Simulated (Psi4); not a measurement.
**Run report: C₂H₅BO, property calculation**

The run: property calculation of C₂H₅BO. Method and program: B3LYP/cc-pCVTZ, RKS (Psi4 1.11).

The geometry comes from this level: PBE0-D4/def2-TZVP.

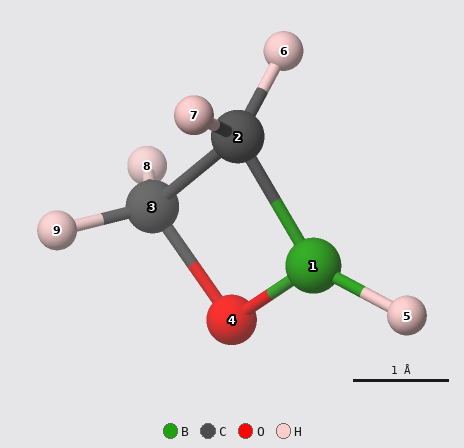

Fig. 1: The structure as given in the input (ball-and-stick view, seen at a tilt; atoms are numbered from 1 in the order of the input).

## Input (calc.inp)
```
memory 1600 mb

molecule system {
  B     -0.402600     0.301700    -1.082000
  C      0.506000     0.617000     0.171000
  C     -0.098600    -0.719600     0.617700
  O     -0.884800    -0.878500    -0.596200
  H     -0.697000     0.772800    -2.139500
  H      0.236300     1.479000     0.782200
  H      1.586200     0.614100     0.021000
  H     -0.757600    -0.681300     1.487200
  H      0.600600    -1.551500     0.721500
  units angstrom
  symmetry c1
}

set basis cc-pCVTZ
set reference rks
set puream true
set scf_type df
set dft_radial_points 99
set dft_spherical_points 590

E, wfn = energy('b3lyp', return_wfn=True)
oeprop(wfn, 'DIPOLE', 'QUADRUPOLE', 'MULLIKEN_CHARGES', 'LOWDIN_CHARGES')
print_variables()
```

Hardware: 1 thread of Intel Xeon (Sapphire Rapids), 16 GiB of memory available, shared host.

Run as:
```bash
psi4 calc.inp calc.out -n 1
```

## Log
```
Psi4 1.11 release

   => Loading Basis Set <=

    Name: CC-PCVTZ
    Role: ORBITAL
    Keyword: BASIS

         ---------------------------------------------------------
                                   SCF
                              RKS Reference
                        1 Threads,   1525 MiB Core
         ---------------------------------------------------------

  ==> Geometry <==

    Molecular point group: c1
    Full point group: C1

    Geometry (in Angstrom), charge = 0, multiplicity = 1:

       Center              X                  Y                   Z               Mass
    ------------   -----------------  -----------------  -----------------  -----------------
         B           -0.175636955277     0.503743097353    -0.883856760875    11.009305360000
         C            0.732963044723     0.819043097353     0.369143239125    12.000000000000
         C            0.128363044723    -0.517556902647     0.815843239125    12.000000000000
         O           -0.657836955277    -0.676456902647    -0.398056760875    15.994914619570
         H           -0.470036955277     0.974843097353    -1.941356760875     1.007825032230
         H            0.463263044723     1.681043097353     0.980343239125     1.007825032230
         H            1.813163044723     0.816143097353     0.219143239125     1.007825032230
         H           -0.530636955277    -0.479256902647     1.685343239125     1.007825032230
         H            0.827563044723    -1.349456902647     0.919643239125     1.007825032230

  Running in c1 symmetry.

  Rotational constants: A =      0.46813  B =      0.39182  C =      0.23205 [cm^-1]
  Rotational constants: A =  14034.26866  B =  11746.36560  C =   6956.63122 [MHz]
  Nuclear repulsion =  111.713007567236517

  Charge       = 0
  Multiplicity = 1
  Electrons    = 30
  Nalpha       = 15
  Nbeta        = 15

  ==> Algorithm <==

  SCF Algorithm Type is DF.
  DIIS enabled.
  MOM disabled.
  Fractional occupation disabled.
  Guess Type is SAD.
  Energy threshold   = 1.00e-06
  Density threshold  = 1.00e-06
  Integral threshold = 1.00e-12

  ==> Primary Basis <==

  Basis Set: CC-PCVTZ
    Blend: CC-PCVTZ
    Number of shells: 90
    Number of basis functions: 242
    Number of Cartesian functions: 271
    Spherical Harmonics?: true
    Max angular momentum: 3

  ==> DFT Potential <==

   => LibXC <=

    Version 7.1.2

   => Composite Functional: B3LYP <=

    B3LYP Hyb-GGA Exchange-Correlation Functional

    Deriv               =              1
    GGA                 =           TRUE
    Meta                =          FALSE

    Exchange Hybrid     =           TRUE
    MP2 Hybrid          =          FALSE

   => Exchange Functionals <=

    0.0800   Slater exchange
    0.7200         Becke 88

   => Exact (HF) Exchange <=

    0.2000               HF

   => Correlation Functionals <=

    0.1900   Vosko, Wilk & Nusair (VWN5_RPA)
    0.8100   Lee, Yang & Parr

   => LibXC Density Thresholds  <==

    XC_HYB_GGA_XC_B3LYP:  1.00E-15

   => Molecular Quadrature <=

    Radial Scheme          =       TREUTLER
    Pruning Scheme         =           NONE
    Nuclear Scheme         =       TREUTLER

    Blocking Scheme        =         OCTREE
    BS radius alpha        =              1
    Pruning alpha          =              1
    Radial Points          =             99
    Spherical Points       =            590
    Total Points           =         497080
    Total Blocks           =           3536
    Max Points             =            256
    Max Functions          =            223
    Weights Tolerance      =       1.00E-15

   => Loading Basis Set <=

    Name: (CC-PCVTZ AUX)
    Role: JKFIT
    Keyword: DF_BASIS_SCF

  ==> Integral Setup <==

  DFHelper Memory: AOs need 0.176 GiB; user supplied 0.176 GiB.
  SCF_SUBTYPE=INCORE selected. In-core MEM_DF algorithm will be used.
  Using in-core AOs.

  ==> MemDFJK: Density-Fitted J/K Matrices <==

    J tasked:                   Yes
    K tasked:                   Yes
    wK tasked:                   No
    Memory [MiB]:               180
    Algorithm:                 Core
    Schwarz Cutoff:           1E-12
    Mask sparsity (%):       4.8835
    Fitting Condition:        1E-10

   => Auxiliary Basis Set <=

  Basis Set: (CC-PCVTZ AUX)
    Blend: DEF2-UNIVERSAL-JKFIT
    Number of shells: 130
    Number of basis functions: 392
    Number of Cartesian functions: 460
    Spherical Harmonics?: true
    Max angular momentum: 4

  Cached 33.3% of DFT collocation blocks in 0.781 [GiB].

  Minimum eigenvalue in the overlap matrix is 4.7254974748E-04.
  Reciprocal condition number of the overlap matrix is 5.8585128653E-05.
    Using symmetric orthogonalization.

  ==> Pre-Iterations <==

  SCF Guess: Superposition of Atomic Densities via on-the-fly atomic UHF (no occupation information).

   -------------------------
    Irrep   Nso     Nmo
   -------------------------
     A        242     242
   -------------------------
    Total     242     242
   -------------------------

  ==> Iterations <==

                           Total Energy        Delta E     RMS |[F,P]|

   @DF-RKS iter SAD:  -178.86480053222598   -1.78865e+02   0.00000e+00
   @DF-RKS iter   1:  -179.02316472852880   -1.58364e-01   3.59917e-03 DIIS/ADIIS
   @DF-RKS iter   2:  -178.70474476640135    3.18420e-01   4.92411e-03 DIIS/ADIIS
   @DF-RKS iter   3:  -179.36344646869270   -6.58702e-01   8.50472e-04 DIIS/ADIIS
   @DF-RKS iter   4:  -179.37527563082051   -1.18292e-02   4.27507e-04 DIIS/ADIIS
   @DF-RKS iter   5:  -179.37923111419596   -3.95548e-03   4.91235e-05 DIIS
   @DF-RKS iter   6:  -179.37928141589003   -5.03017e-05   2.05723e-05 DIIS
   @DF-RKS iter   7:  -179.37929256059627   -1.11447e-05   3.58222e-06 DIIS
   @DF-RKS iter   8:  -179.37929288347431   -3.22878e-07   9.79330e-07 DIIS
  Energy and wave function converged.

  ==> Post-Iterations <==

   Electrons on quadrature grid:
      Ntotal   =   30.0000004167 ; deviation = 4.167e-07

    Orbital Energies [Eh]
    ---------------------

    Doubly Occupied:

       1A    -19.143879     2A    -10.235024     3A    -10.159678
       4A     -6.765982     5A     -1.051080     6A     -0.744097
       7A     -0.635741     8A     -0.496501     9A     -0.493176
      10A     -0.476801    11A     -0.411055    12A     -0.384600
      13A     -0.333854    14A     -0.326441    15A     -0.298694

    Virtual:

      16A     -0.010873    17A      0.038456    18A      0.058821
      19A      0.067475    20A      0.083622    21A      0.115919
      22A      0.138507    23A      0.152338    24A      0.175082
      25A      0.189662    26A      0.209340    27A      0.220241
      28A      0.257048    29A      0.291145    30A      0.292750
      31A      0.333295    32A      0.357730    33A      0.395870
      34A      0.410888    35A      0.420807    36A      0.434155
      37A      0.443507    38A      0.443877    39A      0.471775
      40A      0.479731    41A      0.488891    42A      0.543580
      43A      0.558546    44A      0.628449    45A      0.662978
      46A      0.700990    47A      0.725776    48A      0.751450
      49A      0.766997    50A      0.795725    51A      0.796337
      52A      0.880847    53A      0.938027    54A      0.945197
      55A      0.972957    56A      0.997688    57A      1.002876
      58A      1.023126    59A      1.026649    60A      1.033631
      61A      1.067925    62A      1.149364    63A      1.149924
      64A      1.183030    65A      1.188050    66A      1.202364
      67A      1.247387    68A      1.276377    69A      1.287016
      70A      1.292836    71A      1.307079    72A      1.318500
      73A      1.346452    74A      1.377229    75A      1.393968
      76A      1.432170    77A      1.441125    78A      1.580886
      79A      1.652967    80A      1.663634    81A      1.791695
      82A      1.809557    83A      1.845661    84A      1.853032
      85A      1.954662    86A      1.962257    87A      1.975638
      88A      1.975818    89A      2.020256    90A      2.105537
      91A      2.135252    92A      2.217143    93A      2.336041
      94A      2.345644    95A      2.381638    96A      2.430263
      97A      2.438705    98A      2.459461    99A      2.489978
     100A      2.526500   101A      2.534760   102A      2.601885
     103A      2.643060   104A      2.672947   105A      2.705490
     106A      2.797348   107A      2.858312   108A      2.866024
     109A      2.951152   110A      2.957845   111A      2.994758
     112A      3.007737   113A      3.013853   114A      3.042047
     115A      3.064866   116A      3.111101   117A      3.113676
     118A      3.199489   119A      3.221934   120A      3.234942
     121A      3.270691   122A      3.334283   123A      3.335126
     124A      3.380257   125A      3.410237   126A      3.444623
     127A      3.462518   128A      3.492971   129A      3.540859
     130A      3.562007   131A      3.570751   132A      3.595392
     133A      3.644106   134A      3.694234   135A      3.711995
     136A      3.765681   137A      3.778638   138A      3.790932
     139A      3.859505   140A      3.865120   141A      3.911622
     142A      3.919608   143A      4.008234   144A      4.019823
     145A      4.042929   146A      4.108139   147A      4.166842
     148A      4.167973   149A      4.183825   150A      4.212197
     151A      4.254651   152A      4.310390   153A      4.355074
     154A      4.453509   155A      4.477606   156A      4.486339
     157A      4.614024   158A      4.654019   159A      4.755583
     160A      4.794386   161A      4.837103   162A      4.867178
     163A      4.912696   164A      4.967617   165A      5.013347
     166A      5.013787   167A      5.042876   168A      5.124340
     169A      5.124505   170A      5.197403   171A      5.238368
     172A      5.368413   173A      5.434967   174A      5.467567
     175A      5.599082   176A      5.667978   177A      5.681387
     178A      5.780069   179A      5.781361   180A      5.868063
     181A      5.877440   182A      5.968071   183A      6.050232
     184A      6.149783   185A      6.667723   186A      6.774462
     187A      6.785271   188A      6.823316   189A      7.088757
     190A      7.206787   191A     10.044889   192A     10.959896
     193A     11.177792   194A     11.614519   195A     15.258512
     196A     15.477229   197A     15.599176   198A     15.738882
     199A     15.771146   200A     15.904066   201A     16.227348
     202A     16.665018   203A     25.196768   204A     25.854007
     205A     26.106951   206A     28.136355   207A     36.324749
     208A     36.336176   209A     36.381869   210A     36.465824
     211A     36.477780   212A     40.464126   213A     40.474181
     214A     40.518313   215A     40.543003   216A     40.569136
     217A     40.618002   218A     40.654427   219A     40.671599
     220A     40.698008   221A     40.751637   222A     42.861330
     223A     42.869357   224A     42.869495   225A     42.949010
     226A     42.993025   227A     54.855518   228A     55.467551
     229A     55.695557   230A     59.276241   231A     79.917882
     232A     80.110365   233A     80.153336   234A     80.273870
     235A     80.297608   236A     80.505067   237A     84.429961
     238A     84.948267   239A    136.295564   240A    136.824635
     241A    136.950318   242A    147.374038

    Final Occupation by Irrep:
              A
    DOCC [    15 ]
    NA   [    15 ]
    NB   [    15 ]

  @DF-RKS Final Energy:  -179.37929288347431

   => Energetics <=

    Nuclear Repulsion Energy =            111.7130075672365166
    One-Electron Energy =                -463.4767167073775909
    Two-Electron Energy =                 192.9617228239374072
    DFT Exchange-Correlation Energy =     -20.5773065672706252
    Empirical Dispersion Energy =           0.0000000000000000
    VV10 Nonlocal Energy =                  0.0000000000000000
    Total Energy =                       -179.3792928834743066

Computation Completed

Properties will be evaluated at   0.000000,   0.000000,   0.000000 [a0]

Properties computed using the SCF density matrix

 Multipole Moments:

 ------------------------------------------------------------------------------------
     Multipole            Electronic (a.u.)      Nuclear  (a.u.)        Total (a.u.)
 ------------------------------------------------------------------------------------

 L = 1.  Multiply by 2.5417464519 to convert [e a0] to [Debye]
 Dipole X            :         -1.7256676            2.1361301            0.4104624
 Dipole Y            :         -0.8568454            1.0569104            0.2000650
 Dipole Z            :         -2.0868877            2.5875966            0.5007090
 Magnitude           :                                                    0.6776540

 ------------------------------------------------------------------------------------

	total time  =         46 seconds =       0.77 minutes

Properties will be evaluated at   0.000000,   0.000000,   0.000000 [a0]
OEProp: No title given, name of density matrix used for the following properties is 'SCF density'

 Multipole Moments:

 ------------------------------------------------------------------------------------
     Multipole            Electronic (a.u.)      Nuclear  (a.u.)        Total (a.u.)
 ------------------------------------------------------------------------------------

 L = 1.  Multiply by 2.5417464519 to convert [e a0] to [Debye]
 Dipole X            :         -1.7256676            2.1361301            0.4104624
 Dipole Y            :         -0.8568454            1.0569104            0.2000650
 Dipole Z            :         -2.0868877            2.5875966            0.5007090
 Magnitude           :                                                    0.6776540

 L = 2.  Multiply by 1.3450342976 to convert [e a0^2] to [Debye ang]
 Quadrupole XX       :        -60.0815839           41.5245295          -18.5570544
 Quadrupole XY       :        -27.0982393           25.9218963           -1.1763430
 Quadrupole XZ       :        -24.9087330           24.1174076           -0.7913254
 Quadrupole YY       :        -79.8335419           60.9036292          -18.9299127
 Quadrupole YZ       :         10.0773996          -10.3769512           -0.2995516
 Quadrupole ZZ       :        -84.3026105           65.8822076          -18.4204030
 Traceless XX        :         14.6576615          -14.5789259            0.0787356
 Traceless YY        :         -5.0942964            4.8001738           -0.2941227
 Traceless ZZ        :         -9.5633651            9.7787522            0.2153871

 ------------------------------------------------------------------------------------
  Mulliken Charges: (a.u.)
   Center  Symbol    Alpha    Beta     Spin     Total
       1     B     2.39233  2.39233  0.00000  0.21534
       2     C     3.16927  3.16927  0.00000 -0.33853
       3     C     2.98769  2.98769  0.00000  0.02462
       4     O     4.13953  4.13953  0.00000 -0.27906
       5     H     0.50589  0.50589  0.00000 -0.01177
       6     H     0.45032  0.45032  0.00000  0.09935
       7     H     0.45032  0.45032  0.00000  0.09936
       8     H     0.45233  0.45233  0.00000  0.09535
       9     H     0.45233  0.45233  0.00000  0.09535

   Total alpha = 15.00000, Total beta = 15.00000, Total charge = -0.00000

  Lowdin Charges: (a.u.)
   Center  Symbol    Alpha    Beta     Spin     Total
       1     B     2.73774  2.73774  0.00000 -0.47549
       2     C     2.95325  2.95325  0.00000  0.09349
       3     C     2.98247  2.98247  0.00000  0.03505
       4     O     3.76244  3.76244  0.00000  0.47512
       5     H     0.52716  0.52716  0.00000 -0.05432
       6     H     0.50540  0.50540  0.00000 -0.01079
       7     H     0.50540  0.50540  0.00000 -0.01079
       8     H     0.51306  0.51306  0.00000 -0.02612
       9     H     0.51307  0.51307  0.00000 -0.02614

  Total alpha = 15.00000, Total beta = 15.00000, Total charge = -0.00000

  Variable Map:
  ----------------------------------------------------------------------------
  "CURRENT ENERGY"              =>    -179.379292883474
  "CURRENT REFERENCE ENERGY"    =>    -179.379292883474
  "DD SOLVATION ENERGY"         =>       0.000000000000
  "DFT FUNCTIONAL TOTAL ENERGY" =>    -179.379292883474
  "DFT TOTAL ENERGY"            =>    -179.379292883474
  "DFT VV10 ENERGY"             =>       0.000000000000
  "DFT XC ENERGY"               =>     -20.577306567271
  "GRID ELECTRONS ALPHA"        =>      15.000000208347
  "GRID ELECTRONS BETA"         =>      15.000000208347
  "GRID ELECTRONS TOTAL"        =>      30.000000416694
  "NUCLEAR REPULSION ENERGY"    =>     111.713007567237
  "ONE-ELECTRON ENERGY"         =>    -463.476716707378
  "PCM POLARIZATION ENERGY"     =>       0.000000000000
  "PE ENERGY"                   =>       0.000000000000
  "SCF ITERATION ENERGY"        =>    -179.379292883474
  "SCF ITERATIONS"              =>       8.000000000000
  "SCF TOTAL ENERGY"            =>    -179.379292883474
  "TWO-ELECTRON ENERGY"         =>     192.961722823937
  "XC GRID RADIAL POINTS"       =>      99.000000000000
  "XC GRID SPHERICAL POINTS"    =>     590.000000000000
  "XC GRID TOTAL POINTS"        =>  497080.000000000000

  Array Variable Map:
  ----------------------------------------------------------------------------
  "CURRENT DIPOLE"              =>       0.410462417861 ... 0.500708976830 1 by 3
  "DIPOLE"                      =>       0.410462417861 ... 0.500708976830 1 by 3
  "QUADRUPOLE"                  =>     -18.557054429762 ... -18.420402951244 1 by 6
  "SCF DIPOLE"                  =>       0.410462417861 ... 0.500708976830 1 by 3
  "SCF TOTAL ENERGIES"          =>    -178.864800532226 ... -179.379292883474 1 by 9

    Psi4 run time: 0:00:45.91
```

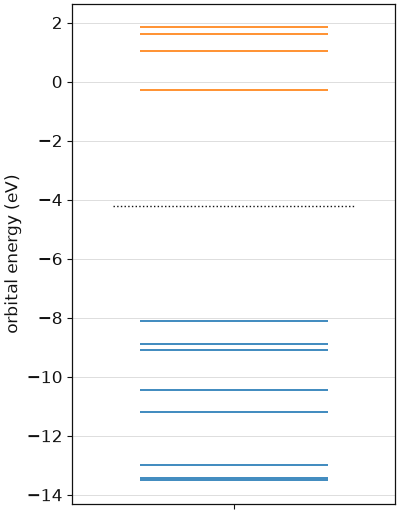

Fig. 2: Orbital energies near the frontier; the dotted line parts filled from empty levels, and levels within 0.02 eV of each other stand side by side. Highest filled −8.13 eV, lowest empty −0.30 eV, 7.83 eV apart.

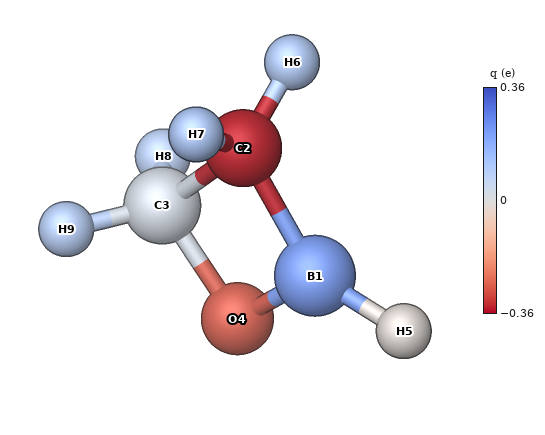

Fig. 3: Mulliken charges, as the colour of each atom (ball-and-stick view, seen at a tilt; atoms are numbered from 1 in the order of the input; Mulliken charges depend strongly on the basis). By element: B +0.22, C −0.34 to +0.02, O −0.28 and H −0.01 to +0.10 e.

## Key numbers

```csv
quantity,value
outcome,converged
total energy,−179.379293 hartree
basis functions,242
HOMO,−8.13 eV
LUMO,−0.30 eV
dipole moment,1.72 D
wall time,47 s
peak memory,1.2 GiB
```
